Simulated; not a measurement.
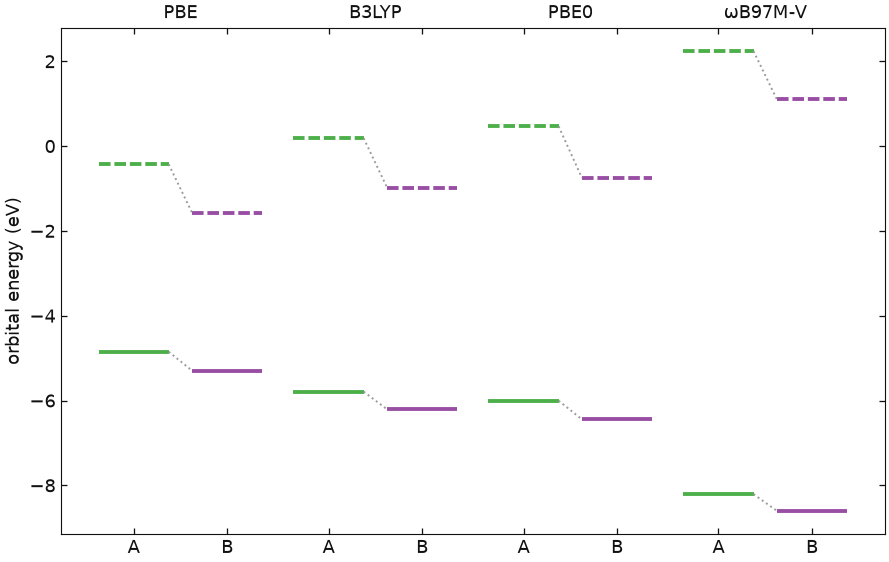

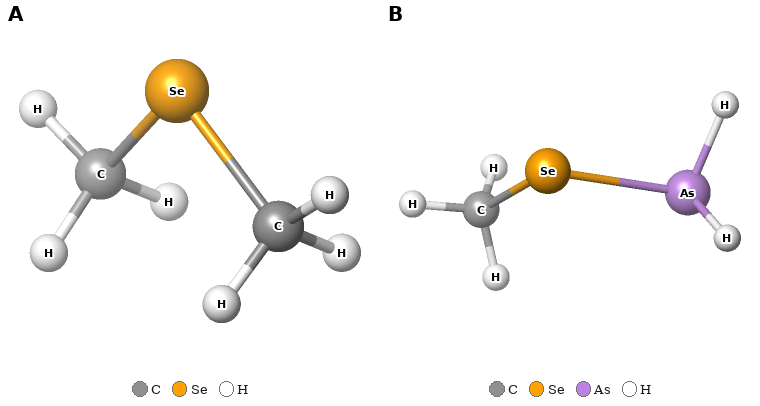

One change: A, C₂H₆Se (SMILES C[Se]C), becomes B, CH₅AsSe (SMILES C[Se][AsH2]). CH₃ on Se is replaced by AsH₂. HOMO (solid) and LUMO (dashed) computed in def2-TZVPP at PBE0-D4/def2-TZVP geometries, both minima by their frequencies, gas phase. Empty levels above zero depend strongly on the basis.

> What does the change do to HOMO and LUMO?

PBE: the HOMO falls by 0.45 eV, the LUMO falls by 1.14 eV, and the separation goes from 4.42 to 3.72 eV. B3LYP: the HOMO falls by 0.42 eV, the LUMO falls by 1.16 eV, and the separation goes from 5.98 to 5.23 eV. PBE0: the HOMO falls by 0.44 eV, the LUMO falls by 1.22 eV, and the separation goes from 6.47 to 5.69 eV. ωB97M-V: the HOMO falls by 0.39 eV, the LUMO falls by 1.14 eV, and the separation goes from 10.45 to 9.70 eV.

> Do the functionals agree on the effect?

They agree on the direction for both levels; the HOMO shift lies between −0.45 and −0.39 eV and the LUMO shift between −1.22 and −1.14 eV, while the separations themselves differ by up to 6.0 eV between functionals.
